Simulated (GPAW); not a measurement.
# Ti K-edge XANES of rock-salt (TiN)₁₋ₓ(TiC)ₓ at x = 0.25

What does the Ti K edge look like in rock-salt (TiN)₁₋ₓ(TiC)ₓ at x = 0.25?

Program: GPAW 26.7.0. Level of theory: X-ray absorption from dipole matrix elements to empty bands, plane-wave PAW LDA. Results are calculated unless marked as measured.

### Step 1. Set-up

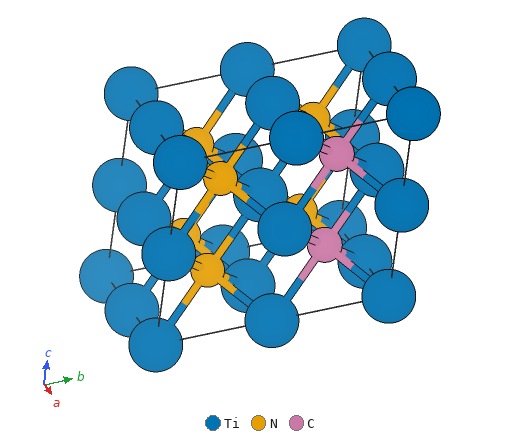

The starting structure, seen slightly off an axis (titanium blue, nitrogen orange, carbon pink). Bonds to atoms that aren't drawn are left out. Some periodic images of atoms are drawn too.

The cell holds 16 atoms: 8 Ti, 6 N and 2 C. Its edges and angles: a = 6.027 Å, b = 6.027 Å, c = 6.027 Å, α = 60.0°, β = 60.0°, γ = 60.0°. 16-atom rock-salt cell, 2 of 8 N sites taken by C at random, lattice constants typed for the ends and interpolated (Vegard).

### Step 2. Relaxation

Bond lengths around the absorber set the edge shape, so the atoms are relaxed before any spectrum.

The input, relax.py:

```python
import numpy as np
from ase import Atoms
from ase.parallel import parprint, paropen
from gpaw import GPAW, PW, FermiDirac, Mixer, MixerDif, setup_paths
from ase.optimize import BFGS

atoms = Atoms('TiNTiNTiCTiCTiNTiNTiNTiN',
    cell=[[0, 4.262, 4.262],
     [4.262, 0, 4.262],
     [4.262, 4.262, 0]],
    scaled_positions=[[0.996871, 0.999583, 0.997728],
     [0.750459, 0.247574, 0.248333],
     [0.003068, 0.001068, 0.498558],
     [0.748749, 0.2507, 0.749498],
     [0.000438, 0.49705, 0.999487],
     [0.745821, 0.750948, 0.251374],
     [0.003221, 0.498492, 0.502046],
     [0.747869, 0.749417, 0.751097],
     [0.501282, 0.001402, 0.000949],
     [0.250156, 0.250834, 0.250668],
     [0.498646, 0.000789, 0.500817],
     [0.250644, 0.254036, 0.747913],
     [0.501322, 0.499603, 0.002289],
     [0.249655, 0.751225, 0.249602],
     [0.502256, 0.500533, 0.499548],
     [0.24905, 0.75376, 0.751906]],
    pbc=True)
atoms.calc = GPAW(legacy_gpaw=True, mode=PW(500, force_complex_dtype=True), xc='LDA', setups={},
    kpts={'size': (5, 5, 5), 'gamma': True}, occupations=FermiDirac(0.08),
    charge=0, mixer=Mixer(0.1, 5, 50), maxiter=150,
    convergence={'density': 0.0001, 'eigenstates': 1e-6}, txt='relax.txt')
steps = []
opt = BFGS(atoms, logfile='-')
opt.attach(lambda: steps.append([atoms.get_potential_energy(), float(np.linalg.norm(atoms.get_forces(), axis=1).max())]))
done = opt.run(fmax=0.05, steps=30)
out = dict(done=bool(done), steps=steps, frac=atoms.get_scaled_positions().tolist())
import json
with paropen('out.json', 'w') as f:
    json.dump(out, f)
```

Started as:

```sh
> OMP_NUM_THREADS=1 mpirun -n 4 gpaw python relax.py
```

Numbers of over 12 decimals in the logs are rounded to 6 here.

Output:

```text
Input parameters:
  convergence: {density: 0.0001,
                eigenstates: 1e-06}
  kpts: {gamma: True,
         size: (5, 5, 5)}
  maxiter: 150
  mixer: {backend: pulay,
          beta: 0.1,
          method: separate,
          nmaxold: 5,
          weight: 50}
  mode: {ecut: 500.0,
         force_complex_dtype: True,
         name: pw}
  occupations: {fixmagmom: False,
                name: fermi-dirac,
[...]
Fermi level: 11.48941

No gap
No difference between direct/indirect transitions

Forces in eV/Ang:
[...]
14 Ti   -0.02227   -0.02141   -0.01419
 15 N     0.03054    0.00303    0.02033
Step     Time          Energy          fmax
BFGS:    0 02:25:48     -158.918726        0.646309
BFGS:    1 02:27:12     -158.944980        0.441244
BFGS:    2 02:28:54     -158.974123        0.121996
BFGS:    3 02:29:50     -158.974939        0.094817
BFGS:    4 02:30:56     -158.976373        0.036814
[key lines of the parts left out:]
Converged after 7 iterations.
Dipole moment: (0.548509, 0.759283, 1.407160) |e|*Ang
Free energy:   -158.976373
```

Elapsed: 9.7 min, on 4 MPI ranks of Arm Neoverse V1, shared host; peak memory 0.47 GiB.

In 4 steps the energy fell by 57 meV (energies extrapolated to zero smearing) and the largest force to 0.037 eV/Å. Atom 3 (Ti; the text counts from 1, the script from 0) is among those that moved most, by 0.03 Å.

### Step 3. The field without a hole

A plain self-consistent run shows whether there is a gap, which decides the set-up of the core-hole run.

The input, scf.py:

```python
import numpy as np
from ase import Atoms
from ase.parallel import parprint, paropen
from gpaw import GPAW, PW, FermiDirac, Mixer, MixerDif, setup_paths
from gpaw.test import gen
setup_paths.insert(0, '.')
gen('Ti', name='nch1s', xcname='LDA', corehole=(1, 0, 0), write_xml=True)
from gpaw.mpi import world
world.barrier()

atoms = Atoms('TiNTiNTiCTiCTiNTiNTiNTiN',
    cell=[[0, 4.262, 4.262],
     [4.262, 0, 4.262],
     [4.262, 4.262, 0]],
    scaled_positions=[[0.9976758, 0.9984513, 0.0017263],
     [0.749943, 0.2505085, 0.2502292],
     [0.9982159, 0.9983197, 0.5016885],
     [0.7500215, 0.2504954, 0.7500958],
     [0.9982949, 0.501988, 0.0000648],
     [0.7501118, 0.750443, 0.2500327],
     [0.9983575, 0.5022864, 0.4999317],
     [0.7500835, 0.7505603, 0.7501282],
     [0.5013113, 0.9987105, 0.000119],
     [0.2499848, 0.2504225, 0.2501636],
     [0.5017649, 0.9989713, 0.5002321],
     [0.2498994, 0.2502502, 0.75021],
     [0.5015514, 0.5025357, 0.9985384],
     [0.2499304, 0.7505062, 0.2500546],
     [0.5021922, 0.5024951, 0.4985846],
     [0.2500076, 0.7501226, 0.7500399]],
    pbc=True)
atoms.calc = calc = GPAW(legacy_gpaw=True, mode=PW(500, force_complex_dtype=True), xc='LDA', setups={4: 'nch1s'},
    kpts={'size': (5, 5, 5), 'gamma': True}, occupations=FermiDirac(0.05),
    charge=0, mixer=Mixer(0.1, 5, 50), maxiter=150,
    convergence={'density': 0.0001, 'eigenstates': 1e-6}, txt='scf.txt')
energy = atoms.get_potential_energy() + calc.get_reference_energy()
ef = calc.get_fermi_level()
out = dict(energy=energy, fermi=ef, forces=atoms.get_forces().tolist())
parprint(f'all-electron energy {energy:.4f} eV, Fermi level {ef:.4f} eV')
ev = np.array([[calc.get_eigenvalues(k, s) for k in range(len(calc.get_ibz_k_points()))] for s in range(calc.get_number_of_spins())])
out['homo'], out['lumo'], out['counts'] = ev[ev < ef].max(), ev[ev > ef].min(), sorted(set((ev < ef).sum((0, 2)).tolist()))
out['filled'] = (ev[:, 0] < ef).sum(1).tolist()
import json
with paropen('out.json', 'w') as f:
    json.dump(out, f)
```

Started as:

```sh
> OMP_NUM_THREADS=1 mpirun -n 4 gpaw python scf.py
```

Output:

```text
Input parameters:
  convergence: {density: 0.0001,
                eigenstates: 1e-06}
  kpts: {gamma: True,
         size: (5, 5, 5)}
  maxiter: 150
  mixer: {backend: pulay,
          beta: 0.1,
          method: separate,
          nmaxold: 5,
          weight: 50}
  mode: {ecut: 500.0,
         force_complex_dtype: True,
         name: pw}
  occupations: {fixmagmom: False,
                name: fermi-dirac,
                width: 0.05}
  setups: {4: nch1s}

Initialize ...

[... PAW data sets ...]

Reference energy: -196254.444205  # eV

Spin-paired calculation

[... convergence settings ...]
Symmetries present (total): 1
  [... symmetry matrices ...]

125 k-points: 5 x 5 x 5 Monkhorst-Pack grid
63 k-points in the irreducible part of the Brillouin zone
       k-points in crystal coordinates                weights
   0:     0.00000000    0.00000000    0.00000000          1/125
   1:     0.00000000    0.00000000    0.20000000          2/125
   2:     0.00000000    0.00000000    0.40000000          2/125
   3:     0.00000000    0.20000000   -0.40000000          2/125
   4:     0.00000000    0.20000000   -0.20000000          2/125
   5:     0.00000000    0.20000000    0.00000000          2/125
   6:     0.00000000    0.20000000    0.20000000          2/125
   7:     0.00000000    0.20000000    0.40000000          2/125
   8:     0.00000000    0.40000000   -0.40000000          2/125
   9:     0.00000000    0.40000000   -0.20000000          2/125
          ...
  62:     0.40000000    0.40000000    0.40000000          2/125

Wave functions: Plane wave expansion
  Cutoff energy: 500.000 eV
  Number of coefficients (min, max): 3839, 3956
  Pulay-stress correction: 0.000000 eV/Ang^3 (de/decut=0.000000)
  Using FFTW library
  Wavefunction extrapolation:
    Improved wavefunction reuse through dual PAW basis

Occupation numbers: Fermi-Dirac:
  width: 0.0500  # eV

Eigensolver
   Davidson(niter=2)

Densities:
  Coarse grid: 32*32*32 grid
  Fine grid: 64*64*64 grid
  Total Charge: 0.000000

Density mixing:
  Method: separate
  Backend: pulay
  Linear mixing parameter: 0.1
  old densities: 5
  Width of damping distribution: 1.1
  Damping of long wavelength oscillations: 50

[... Hamiltonian set-up ...]
Number of atoms: 16
Number of atomic orbitals: 136
Number of bands in calculation: 85
Number of valence electrons: 134
Bands to converge: occupied

... initialized

Initializing position-dependent things.

Density initialized from atomic densities
Creating initial wave functions:
  85 bands from LCAO basis set

                    Ti
             Ti
               Ti   C

        Ti   C     Ti
            Ti N    Ti
        N     Ti   N

            N
             N
       N

Atomic positions and initial magnetic moments

Positions:
   0 Ti     4.262757    4.259452    8.507494    ( 0.0000,  0.0000,  0.0000)
   1 N      2.134144    4.262734    4.263924    ( 0.0000,  0.0000,  0.0000)
   2 Ti     6.393035    6.392593    8.509235    ( 0.0000,  0.0000,  0.0000)
   3 N      4.264520    6.393500    4.264203    ( 0.0000,  0.0000,  0.0000)
   4 Ti     2.139749    4.255009    6.394206    ( 0.0000,  0.0000,  0.0000)
   5 C      4.264027    4.262616    6.395365    ( 0.0000,  0.0000,  0.0000)
   6 Ti     4.271454    6.385709    6.395744    ( 0.0000,  0.0000,  0.0000)
[...]
13 N      4.264390    2.130936    4.263861    ( 0.0000,  0.0000,  0.0000)
  14 Ti     4.266602    4.265311    4.281977    ( 0.0000,  0.0000,  0.0000)
  15 N      6.393693    4.262202    4.262555    ( 0.0000,  0.0000,  0.0000)

Unit cell:
           periodic     x           y           z      points  spacing
  1. axis:    yes    0.000000    4.262000    4.262000    32     0.1538
  2. axis:    yes    4.262000    0.000000    4.262000    32     0.1538
  3. axis:    yes    4.262000    4.262000    0.000000    32     0.1538

  Lengths:   6.027378   6.027378   6.027378
  Angles:   60.000000  60.000000  60.000000

Effective grid spacing dv^(1/3) = 0.1678

iter:   1  -176.265253
iter:   2  -165.326132   -0.35  -0.95
iter:   3  -158.204030   +0.48  -1.08
iter:   4  -158.805327   -0.39  -1.61
iter:   5  -159.240654   -1.51  -1.60
iter:   6  -158.895141   -1.39  -1.52
iter:   7  -158.914720   -1.88  -2.39
iter:   8  -158.914485c  -2.57  -2.52
iter:   9  -158.966536c  -1.59  -2.56
iter:  10  -158.974434c  -2.17  -2.39
iter:  11  -158.918536c  -1.83  -2.32
iter:  12  -158.911145c  -3.40  -2.62
iter:  13  -158.911367c  -4.12  -3.04
iter:  14  -158.910897c  -4.48  -3.05
[...]
iter:  20  -158.910619c  -5.03  -3.90
iter:  21  -158.910547c  -5.78  -3.74
iter:  22  -158.910514c  -4.97  -3.87
iter:  23  -158.910521c  -6.17c -3.90
iter:  24  -158.910544c  -5.76  -4.01c
iter:  25  -158.910531c  -6.86c -4.10c

Converged after 25 iterations.

Dipole moment: (0.548775, 0.759841, 1.408148) |e|*Ang

Energy contributions relative to reference atoms: (reference = -196254.444205)

Kinetic:       +106.167826
Potential:     -114.263038
External:        +0.000000
XC:            -150.230155
Entropy (-ST):   -0.052237
Local:           -0.559046
SIC:             +0.000000
--------------------------
Free energy:   -158.936650
Extrapolated:  -158.910531

Showing only first 2 kpts
 Kpt  Band  Eigenvalues  Occupancy
  0    65     10.61253    2.00000
  0    66     10.70288    2.00000
  0    67     11.12366    1.99822
  0    68     11.12400    1.99820

  1    65     10.11458    2.00000
  1    66     10.12506    2.00000
  1    67     11.39827    1.64378
  1    68     11.40086    1.62837

Fermi level: 11.47473

No gap
No difference between direct/indirect transitions

Forces in eV/Ang:
  0 Ti    0.00693    0.01318    0.02044
  1 N    -0.00985   -0.00703   -0.00402
  2 Ti    0.02076    0.00901    0.01127
  3 N    -0.00076   -0.00517   -0.00807
  4 Ti   -0.01346    0.01698   -0.00482
  5 C     0.00893   -0.00911   -0.01127
  6 Ti   -0.01540    0.02931   -0.00603
[...]
13 N    -0.00089    0.00344   -0.00340
 14 Ti   -0.01945   -0.01638   -0.01892
 15 N     0.02399    0.00280    0.01769
Scalar-relativistic atomic LDA calculation for Ti (Titanium, Z=22)
Core hole in 1s state (1s occupation: 2.0)
600 radial gridpoints.
|------------------------------------------------|
|------------------------------------------------|
[... the atom generator's iteration count ...]

Energy contributions:
-------------------------
Kinetic:     +858.169401
XC:           -40.035523
Potential:  -1669.760805
-------------------------
Total:       -851.626927

state      eigenvalue         ekin         rmax
-----------------------------------------------
1s^2.0 :  -178.412898   235.142209        0.046
2s^2.0 :   -19.674824    40.676506        0.270
2p^6.0 :   -16.315972    39.591103        0.219
3s^2.0 :    -2.287902     8.427789        0.869
3p^6.0 :    -1.425558     7.161594        0.900
3d^2.0 :    -0.164024     3.704740        0.977
4s^2.0 :    -0.168799     0.875365        2.882
4p^0.0 :    -0.056429     0.465286        3.811
-----------------------------------------------
(units: Bohr and Hartree)

Generating PAW setup
Kinetic energy of the core from tauc = 793.509929
Cutoffs:
rc(s)=2.400
rc(p)=2.000
rc(d)=2.000
rc(vbar)=1.800
rc(comp)=2.300
rc(nct)=2.400

Kinetic energy of the core states: 789.184048
Charge: 0.0
Core electrons: 10.0
Valence electrons: 12.0
Pseudo-core charge: 0.000001
Shape function alpha=1.890
Pseudo-electron charge 6.382666
state    eigenvalue         norm
--------------------------------
3s(2) :    -2.287902     0.302066
4s(2) :    -0.168799     0.990650
3p(6) :    -1.425558     0.436626
4p(0) :    -0.056429     0.981035
3d(2) :    -0.164024     0.588737
*d    :     0.835976
--------------------------------

Diagonalizing with gridspacing h=0.050

state   all-electron     PAW
-------------------------------
3s:      -2.287902    -2.288205
3p:      -1.425558    -1.426242
3d:      -0.164024    -0.164519
*f:                    0.065395
-------------------------------
all-electron energy -196413.3547 eV, Fermi level 11.4747 eV
```

Elapsed: 4.5 min, on 4 MPI ranks; peak memory 0.48 GiB.

The mesh shows no gap, so the system is treated as a metal and the core electron is put at the Fermi level (neutral cell).

### Step 4. Reference energy of the cell

The photon energy needs a difference of total energies, so the cell and mesh of the coming hole run are first run without a hole.

Edit scf.py of step 3 so:

```diff
@@ -32,3 +32,3 @@
 atoms.calc = calc = GPAW(legacy_gpaw=True, mode=PW(500, force_complex_dtype=True), xc='LDA', setups={4: 'nch1s'},
-    kpts={'size': (5, 5, 5), 'gamma': True}, occupations=FermiDirac(0.05),
+    kpts={'size': (5, 5, 5), 'gamma': True}, occupations=FermiDirac(0.1),
     charge=0, mixer=Mixer(0.1, 5, 50), maxiter=150,
```

Output:

```text
Input parameters:
  convergence: {density: 0.0001,
                eigenstates: 1e-06}
  kpts: {gamma: True,
         size: (5, 5, 5)}
  maxiter: 150
  mixer: {backend: pulay,
          beta: 0.1,
          method: separate,
          nmaxold: 5,
          weight: 50}
  mode: {ecut: 500.0,
         force_complex_dtype: True,
         name: pw}
  occupations: {fixmagmom: False,
                name: fermi-dirac,
[...]
4s(2) :    -0.168799     0.990650
3p(6) :    -1.425558     0.436626
4p(0) :    -0.056429     0.981035
3d(2) :    -0.164024     0.588737
*d    :     0.835976
--------------------------------

Diagonalizing with gridspacing h=0.050

state   all-electron     PAW
-------------------------------
3s:      -2.287902    -2.288205
3p:      -1.425558    -1.426242
3d:      -0.164024    -0.164519
*f:                    0.065395
-------------------------------
all-electron energy -196413.3591 eV, Fermi level 11.4969 eV
[key lines of the parts left out:]
Converged after 21 iterations.
Dipole moment: (0.548256, 0.759286, 1.407059) |e|*Ang
Free energy:   -159.011672
Fermi level: 11.49689
```

Wall time 3.9 min (4 MPI ranks); peak memory 0.47 GiB.

Reference energy: -196413.359 eV with the cores included.

(Part 1 of 3 ends here.)

[Banner, clock and machine lines of the logs are left out without a mark of their own.]

[Logs are printed without paths, hosts, clocks, repeated set-up lines and the standing remarks that a program may print on its own settings, such as how far it seeks lower states.]

[Hosts, paths, dates, database ids (printed as entryN), source tags and the programs' standing remarks are cut or masked in the printed files.]

[Lists of maxima count a maximum above −3 eV only where it reaches 4 % of the highest in the window and stands out from its surroundings by 2 % of it (1.5 % where it reaches 55 %); shoulders and weaker maxima are passed over, and of the rest the first, up to two pre-edge ones and the few strongest are named.]
